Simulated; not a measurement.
**C4H12AlF: density, localisation and related maps**

The calculation's input:

```
crystal:
  periodic: [false, false, false]
  atoms:
    - { symbol: Al, position_ang: [-0.016703, 0.067866, 0.074227] }
    - { symbol: C, position_ang: [0.054734, 0.070458, 2.053473] }
    - { symbol: H, position_ang: [-0.857522, -0.342567, 2.488848] }
    - { symbol: H, position_ang: [0.878838, -0.573464, 2.370556] }
    - { symbol: C, position_ang: [0.296288, 1.455954, 2.692373] }
    - { symbol: H, position_ang: [0.43895, 1.389483, 3.769326] }
    - { symbol: H, position_ang: [1.183031, 1.936713, 2.284021] }
    - { symbol: H, position_ang: [-0.543548, 2.12671, 2.522096] }
    - { symbol: C, position_ang: [1.703739, 0.12406, -0.902506] }
    - { symbol: H, position_ang: [2.066598, -0.887894, -1.087056] }
    - { symbol: H, position_ang: [1.62116, 0.605656, -1.874703] }
    - { symbol: H, position_ang: [2.487654, 0.636396, -0.347517] }
    - { symbol: C, position_ang: [-1.749009, 0.159565, -0.878052] }
    - { symbol: H, position_ang: [-2.419438, -0.642496, -0.571795] }
    - { symbol: H, position_ang: [-2.276637, 1.09344, -0.678971] }
    - { symbol: H, position_ang: [-1.629337, 0.085232, -1.95683] }
    - { symbol: F, position_ang: [-0.197523, -2.655707, 1.003674] }
    - { symbol: H, position_ang: [-0.200576, -2.219206, 1.812536] }
basis:
  gaussian: { orbitals: "6-31G*" }
hamiltonian:
  xc: hf
relax:
  f_tol: 0.03
  max_steps: 50
output:
  orbitals: {}
```

Launched as:

```sh
dft run input.yaml --threads 2 --pin off --max-ram 3072MiB --backend cpu --events-out ev --progress --plain --runs-dir out
```

The fields are those of the run's last geometry, not of the input's.

The calculation used an electronic-structure code, RHF/6-31G*.

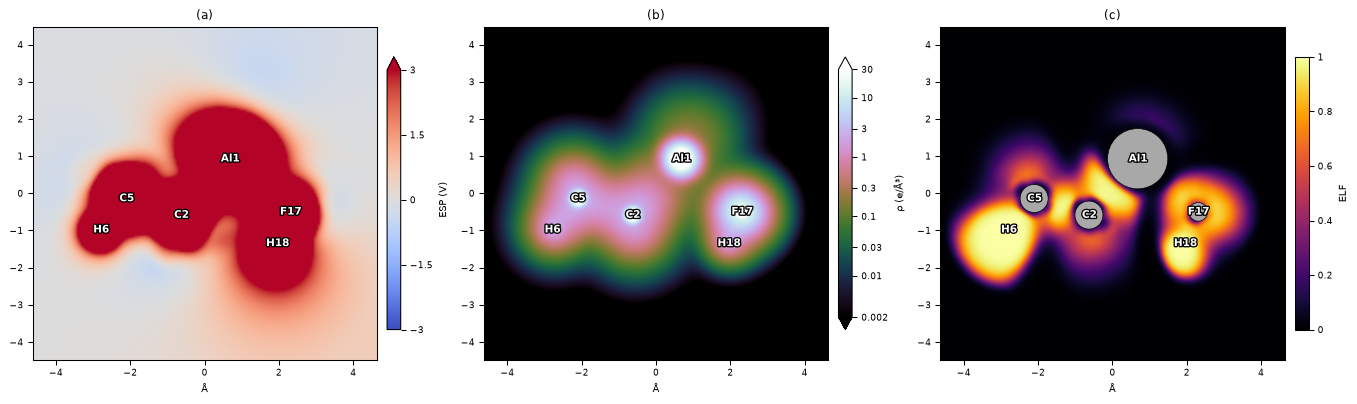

Figure 1. (a) electrostatic potential; (b) total electron density; (c) electron localisation function on the plane of atoms Al1, F17 and H18. Grey discs cover the atomic cores in the ELF map.

Interpret the plot.

Atoms in the plane: Al, C, H and F. C–C (1.54 Å): the density is about 1.6 e/Å³ at the midpoint; the ELF peaks at about 1 between the atoms; a covalent bond. C–Al (2.00 Å): the density is about 0.73 e/Å³ at the midpoint; the ELF peaks at about 1 in the valence shell of C, 0.7 Å from its nucleus, and is about 0.95 at the midpoint. Al–F (2.17 Å): ρ at the midpoint is about 0.21 e/Å³, with its minimum of 0.15 e/Å³ about 0.9 Å from Al; the ELF is about 0.20 at the midpoint. F–H (0.92 Å): ρ is about 4.6 e/Å³ halfway; the ELF climbs to about 1 towards the hydrogen, as it does in any bond to H (an ordinary covalent bond to hydrogen). C–H (1.09 Å): the density is about 2 e/Å³ at the midpoint; the ELF climbs to about 1 towards the hydrogen (an ordinary covalent bond to hydrogen). The ELF also peaks beside F17, away from the bonds: lone-pair regions. In this plane, outside the dense part of the molecule, the potential is most negative (−0.5 V) near C2.

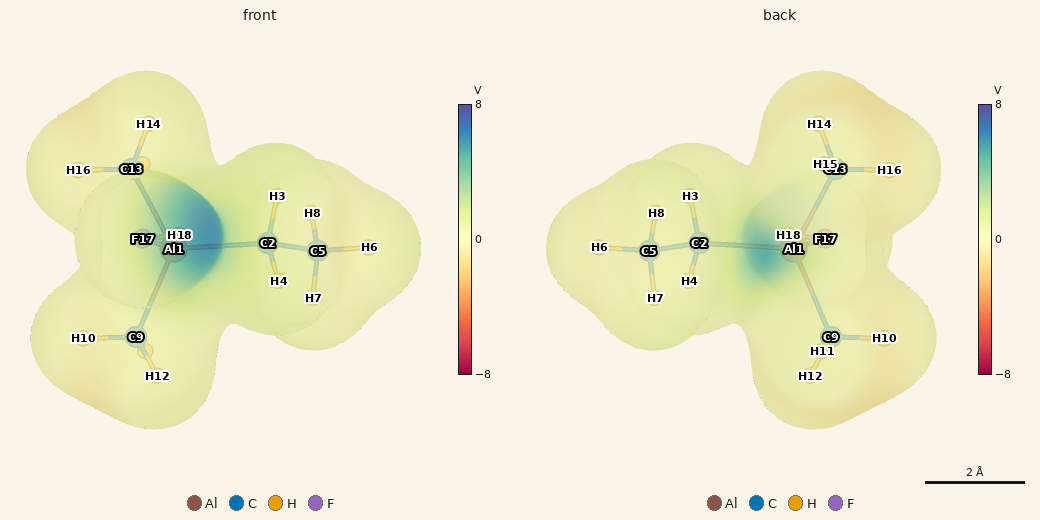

Figure 2. The molecular electrostatic potential painted on the density surface at 0.004 e/bohr³, seen from the front and from behind; the colour scale runs from red (negative) to blue (positive).

Describe the electrostatic potential map.

The most negative region (about −0.9 V, or −21 kcal/mol for a unit charge) lies over C9 and C13, the most positive (about +5.9 V, or +136 kcal/mol for a unit charge) over H18.

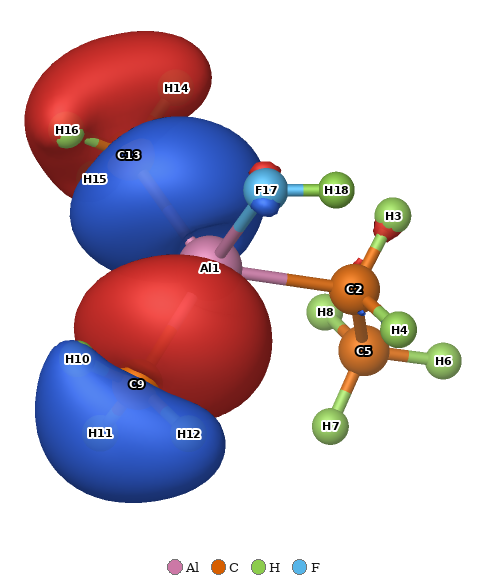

Figure 3. The HOMO−1 at ±0.08 Å⁻³ᐟ² (red and blue are the two phases), seen at a tilt.

Where does this orbital lie, and at what energy?

By Hirshfeld shares it lies mainly on C9 (about 30 %), C13 (about 30 %) and Al1 (about 20 %). Its energy is −10.12 eV.

Timing: the run behind this (18 atoms in its input) took 61 s of wall time on 2 threads of AMD EPYC 7R43 (Zen 3), with a peak memory of 0.28 GiB. The host was shared, so the time is rough. The program was a development build.
